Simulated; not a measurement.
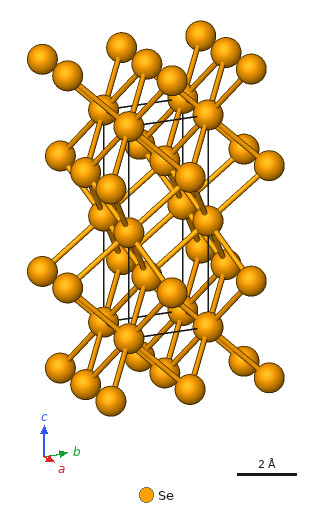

This is the input geometry for a relaxation of crystalline Se (built on the dhcp_194 type) (coarse preliminary run). Style: ball-and-stick. Shown: the cell of the calculation, slightly off an axis.

Case: dhcp type (P6_3/mmc, No. 194).

Computed with DFT PBE, scalar-relativistic, plane waves, PAW.

The input:
```yaml
crystal:
  lattice:
    - [3.7526652986, 0.0, 0.0]
    - [-1.8763326493, 3.2499034805, 0.0]
    - [0.0, 0.0, 7.3953694745]
  atoms:
    - { symbol: Se, position: [0.0, 0.0, 0.0] }
    - { symbol: Se, position: [0.0, 0.0, 0.5] }
    - { symbol: Se, position: [0.3333333333, 0.6666666667, 0.75] }
    - { symbol: Se, position: [0.6666666667, 0.3333333333, 0.25] }
basis:
  ecutwfc: 420
kpoints:
  mp_grid: { grid: [6, 6, 4] }
hamiltonian:
  xc: pbe
scf:
  occupations: { method: gaussian, width: 0.1 }
  lower_state_search: "off"
output:
  forces: true
  stress: true
  eigenvalues: true
relax:
  adjacent_minimum: "off"
  f_tol: 0.04
  max_steps: 70
  cell: { stress_tol: 0.4 }
```

What does the optimiser find from here?

Over 1 accepted move (2 points after the start) the energy falls by 0.1 meV per atom. All forces vanish by symmetry, so only the cell relaxes. The pressure goes from −0.09 to 0.16 GPa. At 1 point the geometry stayed and the basis and grid were re-selected for the new cell (energy shift of less than 0.05 meV per atom at most each time). The atoms keep their places relative to the cell (all moves are under 0.005 Å). The drawn cell changes as follows: a = b 3.753 → 3.765 Å (+0.3 %), c 7.395 → 7.344 Å (−0.7 %); the volume changes by −0.1 %. The space group stays P6_3/mmc (No. 194). The run took roughly 10 core-seconds on a shared host.

The structure at the end:

```
CELL_PARAMETERS angstrom
3.76460 0.00000 0.00000
-1.88230 3.26024 0.00000
0.00000 0.00000 7.34352
ATOMIC_POSITIONS crystal
Se 0.00000 0.00000 0.00000
Se 0.00000 0.00000 0.50000
Se 0.33333 0.66667 0.75000
Se 0.66667 0.33333 0.25000
```
